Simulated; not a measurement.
Abstraction of Cl: C2H5Cl2In + C4H9 → C2H5ClIn + C4H9Cl

Species: C2H5Cl2In `C[CH2][In]([Cl])[Cl]`, singlet; C4H9 `C[CH]CC`, doublet; C2H5ClIn `C[CH2][In][Cl]`, doublet; C4H9Cl (2-chlorobutane) `CCC(C)Cl`, singlet. A radical takes Cl: the energy is the difference in strength between the In–Cl bond broken and the C–Cl bond made.

Shapes, held fixed at every level: PBE0-D4/def2-TZVP. Flexible molecules stand in one conformer, not always the lowest. Programs: an electronic-structure code. Electronic energies: no zero-point or thermal term.

```json
{"level": "HF/def2-TZVPP", "kind": "Hartree–Fock", "ΔE (kJ/mol)": "+64.2", "less CCSD(T)/def2-TZVPP": "+45.3", "core time (sum over the molecules)": "–"}
{"level": "r2SCAN-D4/def2-TZVPP", "kind": "meta-GGA", "ΔE (kJ/mol)": "+25.2", "less CCSD(T)/def2-TZVPP": "+6.3", "core time (sum over the molecules)": "2 min"}
{"level": "PBE0-D4/def2-TZVPP", "kind": "global hybrid", "ΔE (kJ/mol)": "+17.2", "less CCSD(T)/def2-TZVPP": "-1.7", "core time (sum over the molecules)": "83 s"}
{"level": "wB97M-V/def2-TZVPP", "kind": "range-separated hybrid", "ΔE (kJ/mol)": "+18.8", "less CCSD(T)/def2-TZVPP": "-0.1", "core time (sum over the molecules)": "4 min"}
{"level": "wB97X-V/def2-TZVPP", "kind": "range-separated hybrid", "ΔE (kJ/mol)": "+25.8", "less CCSD(T)/def2-TZVPP": "+6.9", "core time (sum over the molecules)": "3.4 min"}
{"level": "B2PLYP/def2-TZVPP", "kind": "double hybrid", "ΔE (kJ/mol)": "+18.6", "less CCSD(T)/def2-TZVPP": "-0.3", "core time (sum over the molecules)": "2 min"}
{"level": "CCSD/def2-TZVPP", "kind": "coupled cluster or CI", "ΔE (kJ/mol)": "+24.7", "less CCSD(T)/def2-TZVPP": "+5.8", "core time (sum over the molecules)": "–"}
{"level": "CCSD(T)/def2-TZVPP", "kind": "coupled cluster or CI", "ΔE (kJ/mol)": "+18.9", "less CCSD(T)/def2-TZVPP": "0.0", "core time (sum over the molecules)": "1.9 h"}
```

The highest level, CCSD(T)/def2-TZVPP, gives ΔE = +18.9 kJ/mol; the levels span +17.2 to +64.2. The column of differences is taken from that level and isn't an error. No measured value is set beside it here. Spin contamination: C2H5ClIn (⟨S²⟩ up to 0.80). Open shells run unrestricted. For atoms past krypton def2 sets carry core potentials with scalar relativity. Outer-core shells of In are correlated, in sets that cover them unevenly. Core time is wall time times threads, on shared x86 and Arm servers, and rough.

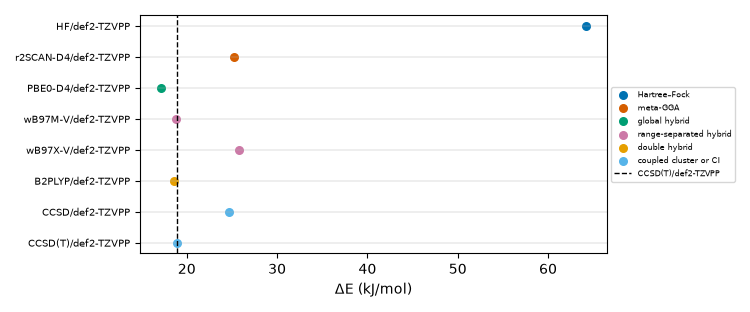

The values of the table, level by level.

Run times: 26 timed runs behind this (inputs of 9 to 14 atoms) took 3.1 s to 24 min of wall time each (median 14 s), on 2 to 4 threads of various AMD EPYC and Arm Neoverse processors, plus one NVIDIA H100 GPU for 2 of the runs. For example: PBE0-D4/def2-TZVPP single point (4 runs, 9 to 14 atoms), 3.1 to 14 s each on 2 to 4 threads; wB97X-V/def2-TZVPP single point (4 runs, 9 to 14 atoms), 8 to 33 s each on 2 to 4 threads; wB97M-V/def2-TZVPP single point (4 runs, 9 to 14 atoms), 12 to 33 s each on 2 to 4 threads; PBE0-D4/def2-TZVP vibrational analysis (2 runs, 13 to 14 atoms), 2.6 to 3.1 min each on 4 threads. Each time covers all that its run computed. The hosts and some GPUs were shared, so the times are rough. The program was a development build.
